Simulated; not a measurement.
```xyz
8

H    -1.0702   -0.9132   -1.5226
Si    0.5531    0.3983    0.0829
O     1.2147   -0.8629    0.9006
C    -1.0818   -0.1302   -0.7413
N    -2.1429    0.3918   -0.3845
H     0.2398    1.5509    0.9590
H     1.5265    0.7474   -0.9762
H     0.7608   -1.1821    1.6821
```

The product side of a reaction path; geometry: PBE0-D4/def2-TZVP.

Theory: UKS PBE0-D4/def2-TZVPP.

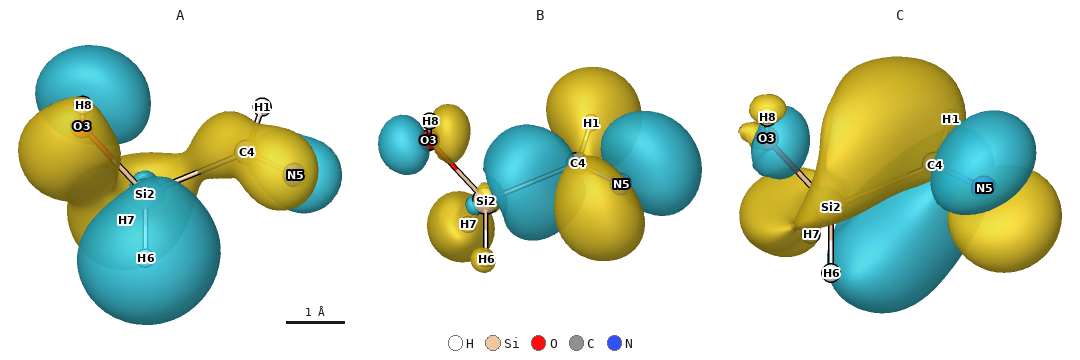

CH4NOSi (doublet). Three frontier orbitals at ±0.08 Å⁻³ᐟ² (yellow and cyan are the two phases), in no order.

> Which picture is the HOMO−1, the HOMO and the LUMO? All are α orbitals.

A is the HOMO−1 (α) (−9.47 eV). Its weight (Hirshfeld) is mainly on O3 (about 35 %), Si2 (about 25 %), H6 (about 20 %) and H7 (about 10 %). B is the HOMO (α) (−6.86 eV). Its weight (Hirshfeld) is mainly on N5 (about 50 %), C4 (about 20 %), Si2 (about 10 %) and H1 (about 10 %). C is the LUMO (α) (−1.14 eV). By Hirshfeld shares it lies mainly on N5 (about 30 %), C4 (about 30 %) and Si2 (about 25 %).

> What is the gap between the highest occupied and lowest empty α orbitals?

5.72 eV between the orbital energies.

Timing: the PBE0-D4/def2-TZVPP run behind this (8 atoms in its input) took 3.5 s of wall time on 4 threads of Arm Neoverse V1. Launch command: `dft run in.yaml --threads 4 --pin off --events-out ev --progress --plain --max-ram 9574MiB`. The host was shared, so the time is rough. The program was a development build.
